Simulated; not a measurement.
System: LuAl3Sb4.

The calculation's input:

```
crystal:
  lattice:
    - [4.06954731, -5.77888651, 0.0]
    - [4.06954731, 5.77888651, 0.0]
    - [0.0, 0.0, 4.11450587]
  atoms:
    - { symbol: Lu, position: [0.5, 0.5, 0.0] }
    - { symbol: Al, position: [0.0, 0.5, 0.5] }
    - { symbol: Al, position: [0.5, 0.0, 0.5] }
    - { symbol: Al, position: [0.0, 0.0, 0.0] }
    - { symbol: Sb, position: [0.24944167, 0.75055833, 0.0] }
    - { symbol: Sb, position: [0.7485344, 0.7485344, 0.5] }
    - { symbol: Sb, position: [0.2514656, 0.2514656, 0.5] }
    - { symbol: Sb, position: [0.75055833, 0.24944167, 0.0] }
kpoints:
  mp_grid: { grid: [4, 4, 6] }
hamiltonian:
  xc: pbesol
scf:
  occupations: { method: fermi_dirac, width: 0.03 }
relax:
  f_tol: 0.01
  cell: {}
  max_steps: 120
output:
  write_density: true
  write_potential: true
  elf: true
  volumetric_format: npy
```

Command:

```sh
dft run input.yaml --threads 4 --pin off --max-ram 4608MiB --backend cpu --events-out ev --progress --plain --runs-dir out
```

Below, planes, directions and counts refer to the conventional cell (a = 8.35 Å, b = 11.55 Å, c = 4.02 Å, α = 90.00°, β = 90.00°, γ = 90.00°).

The fields are those of the run's last geometry, not of the input's.

Space group Cmmm; a cell that goes back to a database of computed crystals (as listed there, or changed since), not necessarily the ambient phase; started from the CaCd3O4-65 prototype, which need not be the ambient phase.

Method: DFT, PBEsol, plane waves, PAW.

Predict the valence pseudo-density and electron localisation function between the atoms.

Answer. Al–Sb (2.75 Å): ρ is about 0.34 e/Å³ halfway; the ELF peaks at about 0.85 between the atoms.

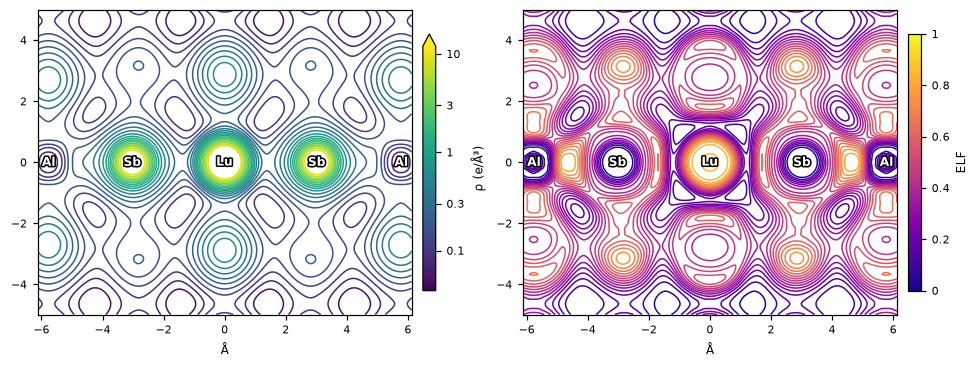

Computed valence pseudo-density and electron localisation function on the (101) plane of the conventional cell, in this order. Atoms just off the plane (Al, 0.9 Å away and Sb, 0.9 Å away) can leave unmarked features too.

In a PAW calculation such maps are meaningful between the atoms, not at the nuclei.

The PBEsol relaxation behind this (8 atoms in its input) took 41 s (wall time) on 4 threads of Arm Neoverse V2, with a peak memory of 0.76 GiB. The host was shared with other jobs. The program was a development build.
